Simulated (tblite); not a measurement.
Run report: C₆H₈, molecular dynamics (part 1 of 2)

- system: C₆H₈, SMILES C=C1C=C(C)C1
- method: GFN2-xTB Langevin dynamics, gas phase (tblite 0.8.0)

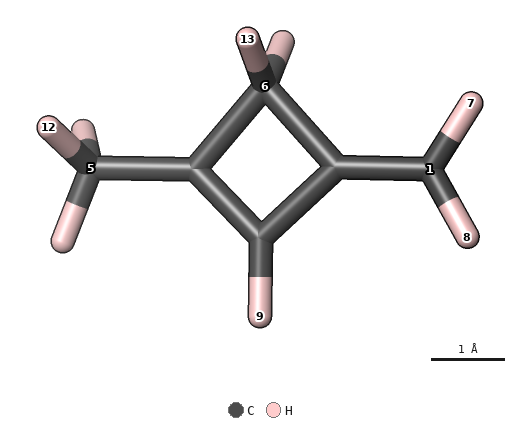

Fig. 1: The structure as given in the input (stick view, seen at a tilt; atoms are numbered from 1 in the order of the input). Bond lengths as drawn: C–C 1.32 to 1.53 Å and C–H 1.07 to 1.09 Å.

Results in brief

```tsv
quantity	value
outcome	finished
mean temperature over the second half	510 K
trajectory	25 frames kept, 12600 fs
hardware	1 CPU thread, shared host
wall time	58 s
peak memory	0.39 GiB
```

Input
```
{"job": {"dt": 1.5, "steps": 8000, "equilibration": 400, "friction": 0.005, "h_mass": 4.0, "temperature": 500, "xc": "GFN2-xTB", "basis": "xTB", "kind": "md"}, "charge": 0, "multiplicity": 1}
C     -2.535489     0.402857     0.151097
C     -1.233357     0.216961     0.036158
C     -0.183079     0.594420    -0.904727
C      0.777326    -0.031676    -0.203217
C      2.235189    -0.235135    -0.338366
C     -0.182158    -0.509726     0.870874
H     -3.093624    -0.001986     0.978556
H     -3.090816     0.966830    -0.579594
H     -0.195597     1.163299    -1.816316
H      2.611670     0.250839    -1.235692
H      2.464098    -1.300484    -0.387780
H      2.753806     0.171364     0.530818
H     -0.018098    -0.100047     1.867368
H     -0.312584    -1.589408     0.942158
```

The first line tells a small driver script what to run in tblite; the rest is the geometry in Å.

Launch command:
```bash
OMP_NUM_THREADS=1 python <driver script> task.json out
```

Log
```
t/fs     T/K   E - E0/eV
     0.0    463.0    -0.0000
   525.0    454.0     0.8083
  1050.0    532.3     0.7528
  1575.0    414.8     0.9036
  2100.0    452.9     1.0281
  2625.0    452.5     0.4772
  3150.0    426.0     0.7789
  3675.0    395.6     0.9281
  4200.0    485.5     0.7181
  4725.0    550.2     0.9814
  5250.0    485.2     0.9381
  5775.0    756.4     0.7024
  6300.0    582.9     0.5858
  6825.0    635.0     0.6721
  7350.0    606.2     0.7765
  7875.0    412.7     0.6726
  8400.0    821.7     0.8394
  8925.0    299.0     0.7865
  9450.0    421.5     0.8030
  9975.0    610.5     0.6052
 10500.0    347.1     0.5076
 11025.0    417.1     0.5841
 11550.0    449.1     0.8166
 12075.0    594.2     0.5716
 12600.0    431.0     0.5536
```

Trajectory as extended XYZ (Å, eV, eV/Å), 25 frames, from step=0 to step=8400
```
14
Properties=species:S:1:pos:R:3:forces:R:3 step=0 time_fs=0.0 energy=-458.38140 temperature=463.0
C    -2.5355    0.4029    0.1511    0.0000  -0.0010  -0.0010
C    -1.2334    0.2170    0.0362   -0.0010  -0.0010   0.0010
C    -0.1831    0.5944   -0.9047    0.0000  -0.0010   0.0010
C     0.7773   -0.0317   -0.2032    0.0000  -0.0010   0.0000
C     2.2352   -0.2351   -0.3384   -0.0010   0.0010   0.0000
C    -0.1822   -0.5097    0.8709    0.0010   0.0000   0.0000
H    -3.0936   -0.0020    0.9786    0.0020   0.0010   0.0010
H    -3.0908    0.9668   -0.5796    0.0000   0.0010  -0.0010
H    -0.1956    1.1633   -1.8163    0.0020   0.0000   0.0010
H     2.6117    0.2508   -1.2357   -0.0010   0.0000  -0.0010
H     2.4641   -1.3005   -0.3878   -0.0020   0.0010   0.0000
H     2.7538    0.1714    0.5308    0.0010   0.0000   0.0010
H    -0.0181   -0.1000    1.8674    0.0000   0.0000   0.0000
H    -0.3126   -1.5894    0.9422    0.0000   0.0010  -0.0020
14
Properties=species:S:1:pos:R:3:forces:R:3 step=350 time_fs=525.0 energy=-457.57306 temperature=454.0
C    -2.5780   -0.7571   -0.2110   -1.1450  -1.2500   0.0450
C    -1.3076   -0.4600   -0.0795    0.3940   0.1020   0.4070
C    -0.7650    0.8542    0.1699    2.1070   0.1540   0.7850
C     0.4048    0.3273    0.6879   -0.6920   2.8410  -1.3450
C     1.7128    1.0100    0.9602    0.2910  -2.1210   1.6250
C     0.0628   -1.0648    0.3522   -2.0440  -2.3140   0.8740
H    -3.1349   -1.6762   -0.0900    0.9240  -0.6830  -0.1960
H    -3.3306   -0.0465   -0.4246   -0.1230   1.2920  -0.1100
H    -1.1057    1.8854    0.1167   -0.1290  -0.5450  -0.0740
H     2.0380    1.6062    0.1466    0.0880   0.5350  -0.6490
H     2.3831    0.1294    1.0681    0.2490   0.7240  -0.0540
H     1.8144    1.5808    1.9068   -0.4880  -0.2510  -0.5940
H    -0.1451   -1.8036    1.2132    0.6510   1.0140  -0.8380
H     0.6196   -1.6323   -0.4058   -0.0840   0.5020   0.1240
14
Properties=species:S:1:pos:R:3:forces:R:3 step=700 time_fs=1050.0 energy=-457.62863 temperature=532.3
C    -1.7772   -2.2042    0.0108   -0.4150  -1.7300   0.8240
C    -1.0452   -1.4002    0.7241    3.0050   2.3540   0.1970
C    -0.5766    0.0427    0.5524    1.1740  -2.1760   1.6800
C     0.6392   -0.2282    1.1286   -1.4430   0.4520   1.3690
C     1.8557    0.5410    1.6174    0.5850  -0.9280  -1.3250
C     0.2873   -1.6873    1.5086   -0.0620   0.6110  -2.7410
H    -1.6675   -3.2779    0.3247   -0.6460   1.0020  -0.9400
H    -2.5275   -1.8108   -0.6389   -0.2850  -0.4120  -0.2430
H    -1.0613    0.9389    0.2758   -0.1900   0.3610  -0.5750
H     2.2377    1.2396    0.8008   -0.5090  -0.7440   1.2350
H     2.6159   -0.2638    1.7948   -0.2580   0.8160  -0.2360
H     1.7537    1.0528    2.5851   -0.4050  -0.0240  -0.6060
H     0.1911   -2.0205    2.5051   -0.0960   0.2120   1.0450
H     0.9516   -2.4028    0.9684   -0.4560   0.2080   0.3170
14
Properties=species:S:1:pos:R:3:forces:R:3 step=1050 time_fs=1575.0 energy=-457.47779 temperature=414.8
C    -2.9208   -0.5050    0.7656    0.0630   0.0780  -0.9530
C    -1.7308   -0.0770    1.2037    1.1140   0.2800   0.8680
C    -0.3685    0.3598    0.6719   -0.3780  -0.0510   2.2010
C     0.2830    0.0690    1.8730   -3.4610   0.8700  -2.1460
C     1.6574    0.0084    2.3689   -0.3650  -1.4930  -0.4420
C    -1.0755   -0.1907    2.6438    1.4270  -0.6770  -1.9140
H    -3.6584   -1.0003    1.4499    0.8390   0.7690  -0.8310
H    -3.2160   -0.4271   -0.3542    0.5440  -0.1900   2.0920
H    -0.0730    0.9488   -0.2203   -0.2410  -1.0670   0.6680
H     2.3661    0.0470    1.4930   -0.4590   0.3110   1.4150
H     1.6411   -1.0066    2.8288    0.8200   0.3760  -0.1980
H     1.7426    0.6925    3.2053    0.6500   0.3490  -0.3110
H    -1.1832    0.5685    3.3950   -0.6120   0.6680  -0.1530
H    -1.1973   -1.1379    3.1718    0.0600  -0.2220  -0.2960
14
Properties=species:S:1:pos:R:3:forces:R:3 step=1400 time_fs=2100.0 energy=-457.35326 temperature=452.9
C    -1.2144    3.1519   -0.0599    3.0700   0.6290   1.0220
C    -0.2958    2.3769    0.6256   -3.3490   2.7040  -3.3210
C     1.1448    2.3727    0.6504   -0.7690   0.8120  -0.1600
C     1.0978    1.3681    1.5408    0.4110   0.2480  -0.6050
C     2.1529    0.6137    2.1600   -0.4690  -2.8620   0.9750
C    -0.4299    1.1272    1.4297    2.2230   0.5950   3.0040
H    -2.2394    3.0537    0.0363   -1.5900  -0.6260   0.2690
H    -0.9846    4.1663   -0.5377    0.2720  -1.7900   0.5740
H     1.7935    3.0621    0.0968   -0.0160  -0.7200   0.7640
H     3.1142    0.9374    1.9417    1.6460   0.9090  -0.7220
H     2.0727   -0.4441    1.7101    0.1370   1.0300   1.0630
H     2.1243    0.5852    3.2706   -0.4470  -0.3290  -0.5860
H    -0.8282    1.1672    2.5146   -0.2130  -0.0950  -1.9400
H    -0.5229    0.1915    0.9370   -0.9060  -0.5050  -0.3380
14
Properties=species:S:1:pos:R:3:forces:R:3 step=1750 time_fs=2625.0 energy=-457.90416 temperature=452.5
C    -0.8017    3.8711   -0.2867   -1.4120  -2.0280   0.0540
C    -0.0293    3.0642    0.4607   -0.0970   0.5350  -0.0130
C     1.4144    2.8285    0.5664   -1.3310  -1.1750   1.5660
C     1.2526    1.8277    1.4946    0.3740   0.4220  -1.1720
C     2.1614    0.8111    2.1167    0.8400   1.6130   0.0060
C    -0.2523    1.9712    1.5550   -0.0340  -0.0900  -2.1570
H    -1.9302    3.6596   -0.3594    1.7210   0.6130   0.5050
H    -0.4359    4.4320   -1.1241    0.2730   0.2790   0.1910
H     2.2250    3.3129    0.1139    0.8170   0.2810  -0.4370
H     2.3692   -0.0168    1.4239   -0.2800   0.1540   0.5520
H     1.8025    0.5402    3.1085   -0.1430  -0.4760  -0.3550
H     3.1222    1.3642    2.2960   -0.4680  -0.6640  -0.2290
H    -0.5999    2.3736    2.4829   -0.5800  -0.2190   0.3540
H    -0.8172    1.1143    1.0792    0.3210   0.7560   1.1330
14
Properties=species:S:1:pos:R:3:forces:R:3 step=2100 time_fs=3150.0 energy=-457.60251 temperature=426.0
C    -1.4554    3.3273    0.0399   -1.1160   1.3560  -2.6840
C    -0.5365    2.5242    0.4594    0.8010  -1.2770   2.4080
C     0.5223    1.5905    0.0938    0.9860   0.5480  -2.8970
C     0.8660    1.3206    1.3164   -0.4550  -0.5630   2.4240
C     1.8278    0.4704    1.9811    1.4690  -0.5210   0.0210
C    -0.2564    2.0950    1.9364    0.4310  -0.1020   0.7120
H    -2.1716    3.8110    0.7320    0.6710  -0.2660  -0.9300
H    -1.4511    3.5071   -1.1100   -0.5820   0.0490   2.0890
H     1.1534    1.2745   -0.7325   -0.9150   0.3680  -0.6060
H     1.6850    0.3360    3.0401   -0.2140   0.3100   0.3530
H     2.8041    0.9263    1.7997    0.2500  -0.0870   0.2820
H     1.8959   -0.5264    1.5642   -0.1550  -0.2470  -0.3530
H     0.1027    2.7728    2.7528   -0.7200  -0.0610  -0.9080
H    -0.9463    1.3550    2.3482   -0.4510   0.4930   0.0900
14
Properties=species:S:1:pos:R:3:forces:R:3 step=2450 time_fs=3675.0 energy=-457.45328 temperature=395.6
C    -0.7583    1.7117   -0.4676   -1.1230   1.5350   1.2650
C    -0.6199    0.8142    0.4900    1.1250  -0.0510   0.3740
C     0.3895   -0.2917    0.7282   -0.9990   1.5360  -0.7350
C     0.1897   -0.2248    2.0354    0.7830  -1.4630   2.5250
C     0.7368   -0.8917    3.3315    0.5750   2.1830   0.7480
C    -1.0220    0.6763    1.9644    0.9350   0.3860   0.6290
H    -1.3021    2.6937   -0.4296    0.0560  -1.3210   0.5680
H    -0.2340    1.7007   -1.3546    1.0790  -0.6310  -1.6060
H     1.0657   -0.7563    0.0649    0.4000  -0.3620  -0.3100
H     0.8637   -0.0853    4.2005   -0.1830  -1.0830  -1.9020
H     1.7311   -1.4412    3.3601   -1.5280   0.5610  -0.7160
H    -0.0916   -1.4598    3.7115   -0.0600  -0.7730   0.0540
H    -1.0322    1.4483    2.7787   -0.1220  -0.0620  -1.2770
H    -1.9241    0.1183    1.9854   -0.9370  -0.4550   0.3850
14
Properties=species:S:1:pos:R:3:forces:R:3 step=2800 time_fs=4200.0 energy=-457.66334 temperature=485.5
C    -0.2546    0.2053   -0.7745    1.2540  -0.6230   0.6660
C     0.0193   -0.4137    0.3745   -0.7110  -0.7330  -0.2360
C    -0.3974   -1.6852    1.0533    1.0570   2.9340   1.3260
C    -0.1818   -1.1341    2.3139   -0.3440  -0.1470  -5.2320
C    -0.4968   -1.5670    3.6224    0.9960  -2.0170   1.3090
C     0.3681    0.1541    1.6966   -0.8490   1.6650   2.5490
H     0.0534    1.2100   -0.9637   -0.0150   0.4250   0.2060
H    -0.3947   -0.3672   -1.6440   -0.7710  -0.5270  -0.8120
H    -0.8230   -2.5542    0.6750   -0.4100  -1.1330  -0.3520
H    -0.1803   -0.7818    4.2619   -0.2180   0.4380   1.1590
H     0.1763   -2.4739    3.8165   -0.9360   0.8630   0.1620
H    -1.5351   -1.8862    3.7253    0.1780   0.1850   0.2130
H     1.4047    0.3475    2.0149   -0.2370   0.0250  -0.5890
H    -0.2572    1.1038    1.9724    1.0040  -1.3550  -0.3710
14
Properties=species:S:1:pos:R:3:forces:R:3 step=3150 time_fs=4725.0 energy=-457.39996 temperature=550.2
C    -2.2237   -0.2223   -0.7933    1.9430  -0.5650   1.5660
C    -1.3834   -0.7058    0.1902   -1.7970   1.0010  -0.1520
C    -0.5718   -1.8182    0.5948    1.0920  -2.4500  -0.8490
C    -0.6239   -1.6524    1.9345   -1.1820   2.6030  -1.1100
C    -0.1458   -2.3055    3.1577    0.8260  -1.1290  -0.2150
C    -1.3841   -0.2914    1.6955    0.7670  -1.5400  -0.0410
H    -2.4249    0.8449   -0.7271   -0.6760  -0.5130   0.1330
H    -2.5681   -0.7595   -1.6742    0.6920   0.2260   0.2020
H     0.0069   -2.5938    0.0100   -0.9210   0.8640   0.4980
H    -0.2326   -1.7879    4.1474   -0.3520  -0.4170  -1.2220
H     0.9329   -2.5295    2.9835   -0.4550   0.1520   0.3390
H    -0.6342   -3.3057    3.1033    0.1960   0.5350   0.8160
H    -0.7374    0.4794    2.0053    0.6970   1.2180  -0.0520
H    -2.3166   -0.1778    2.2007   -0.8310   0.0140   0.0890
14
Properties=species:S:1:pos:R:3:forces:R:3 step=3500 time_fs=5250.0 energy=-457.44325 temperature=485.2
C    -1.4233   -1.1389   -0.6620    0.9000   1.8290  -1.4270
C    -1.0345   -0.9666    0.5585    2.6270  -1.4080   4.3240
C     0.1330   -0.3199    1.3249   -1.7970  -2.0660   0.5380
C    -0.0578   -1.0766    2.4796   -0.6990   1.8860  -2.3170
C     0.3238   -0.7266    3.9090   -0.6760  -0.6250  -2.2240
C    -1.2270   -1.8432    1.8282   -0.3170   0.3150   1.6120
H    -2.2146   -1.7549   -0.9913   -0.3560  -0.2890  -0.2620
H    -0.8953   -0.4111   -1.2993   -0.8120  -0.6350  -0.5600
H     0.8725    0.3500    0.9662    0.2600   0.4670   0.0490
H     0.3066   -1.5282    4.6023   -0.4010  -0.6170   0.4790
H    -0.3315    0.0899    4.1255   -0.4880   0.2740   0.7270
H     1.2936   -0.3490    3.8406    1.6850   0.6770   0.1590
H    -2.1715   -1.6745    2.4270    0.6710  -0.4810  -0.8530
H    -0.9637   -2.9221    1.7564   -0.5960   0.6730  -0.2450
14
Properties=species:S:1:pos:R:3:forces:R:3 step=3850 time_fs=5775.0 energy=-457.67897 temperature=756.4
C    -1.3674    0.1400   -0.0775   -0.0740   1.3440   0.1280
C    -1.0070   -0.2289    1.1608   -0.7830  -0.2130  -0.6760
C    -0.1320   -1.2526    1.7086   -0.6950   2.7260   2.3540
C     0.0394   -0.5653    2.9102   -1.8450  -0.4280  -3.2730
C     0.9978   -0.5548    4.0047   -1.4540  -1.1530   0.8910
C    -1.1293    0.4204    2.5312    0.9780   1.0180   0.6270
H    -1.7439    1.2083   -0.2144    0.1410  -1.6980   0.1050
H    -1.1998   -0.4194   -1.0195    0.0720   0.3970   1.0750
H     0.1223   -2.1297    1.2554    1.1120  -1.8270  -0.6470
H     0.3900   -0.8271    4.9030    0.6510   0.2850  -0.1680
H     1.3535    0.4394    4.1136    0.6720   0.6120   0.2770
H     1.7442   -1.3249    3.8655    0.3300   0.1920   0.0020
H    -0.9041    1.5404    2.5459   -0.2050  -1.2680   0.1380
H    -2.0868    0.2521    3.1129    1.1020   0.0140  -0.8340
14
Properties=species:S:1:pos:R:3:forces:R:3 step=4200 time_fs=6300.0 energy=-457.79562 temperature=582.9
C    -3.1805    2.5941    1.3309    1.3270  -0.5240  -0.0560
C    -2.1362    1.7950    1.5991   -0.3520   0.4770  -0.7290
C    -1.7929    0.3520    1.8183   -1.3430   0.9690   0.9990
C    -0.5122    0.6421    2.0186    2.0910   0.3870   0.5450
C     0.8157   -0.0478    2.3741   -1.4910  -0.5110  -1.6660
C    -0.6669    2.1590    1.7247    1.2740  -1.4200  -1.7900
H    -3.0469    3.6164    0.9413   -0.1280  -0.6870   0.7370
H    -4.1508    2.1905    1.4567   -0.7780  -0.0210  -0.3170
H    -2.4104   -0.5164    2.0423    0.2750   0.3110  -0.5080
H     1.0506   -0.9077    1.6584   -0.5290   0.9270   1.0090
H     0.7782   -0.4147    3.3959    0.2410   0.0980  -0.1220
H     1.5455    0.7102    2.1753    0.6640   0.1570   0.4420
H    -0.0642    2.3988    0.7708   -1.1550  -0.0870   1.0020
H    -0.3756    2.9012    2.4490   -0.0950  -0.0760   0.4530
```

Hardware: one thread of Arm Neoverse N1. The machine was shared with other jobs.
